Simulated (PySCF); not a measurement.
Input

```
mol = gto.M(atom='''
Tl     0.00000     0.26757    -0.04344
O      2.01365     0.43168     0.22787
C      2.98163    -0.07215    -0.69248
H      2.91074     0.39017    -1.68947
H      3.93987     0.23946    -0.23659
H      2.97186    -1.17097    -0.76291
O     -2.01365     0.43168     0.22787
C     -2.98163    -0.07215    -0.69248
H     -2.91074     0.39017    -1.68947
H     -2.97186    -1.17097    -0.76291
H     -3.93987     0.23946    -0.23659''',
    basis={'Tl': 'def2-SVP', 'O': 'def2-SVP', 'C': 'def2-SVP', 'H': 'def2-SVP'},
    ecp={'Tl': 'def2-SVP'},
    charge=1, spin=0)
mf = dft.RKS(mol, xc='B3LYP')
mf.grids.atom_grid = (75, 302)  # f atoms: at least (60, 302), unpruned
mf = mf.density_fit()  # Tl def2-universal-JKFIT, O def2-universal-JKFIT, C def2-universal-JKFIT, H def2-universal-JKFIT
mf.conv_tol = 1e-09; mf.max_cycle = 55
mf.kernel(dm0)
```

Command:

```sh
OMP_NUM_THREADS=2 python run.py
```

Core potentials replace the inner electrons of Tl.

Computed with RKS B3LYP, Tl def2-SVP with ECP60, O def2-SVP, C def2-SVP, H def2-SVP; non-relativistic Hamiltonian with scalar-relativistic core potentials where named; density fitting in PySCF.

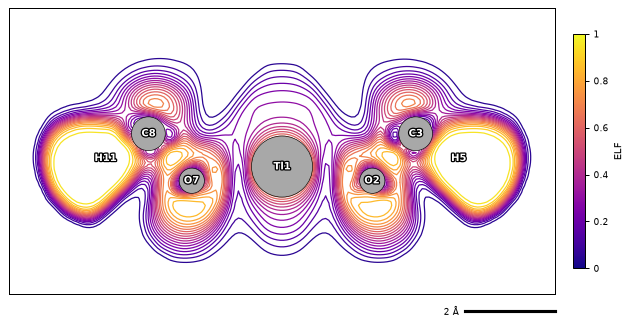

C2H6O2Tl (charge +1). Electron localisation function on the plane of atoms Tl1, O7 and C8. Grey discs cover the atomic cores.

> Read the bonding off the picture.

Atoms in the plane: Tl, O, C and H. C–O (1.43 Å): the ELF peaks at about 0.90 between the atoms: a polar covalent bond. Tl–O (2.04 Å): the ELF peaks at about 0.75 in the valence shell of O, 0.6 Å from its nucleus, and drops to about 0.20 between the two atoms. C–H (1.11 Å): the ELF climbs to about 1 towards the hydrogen, as it does in any bond to H; an ordinary covalent bond to hydrogen. The ELF also peaks beside O7 and O2, away from the bonds: lone-pair regions.

Cost: the PySCF run behind this (11 atoms in its input) took 24 s of wall time on 2 threads of Intel Xeon Platinum 8488C (Sapphire Rapids). The host was shared with other jobs, which can slow a run.
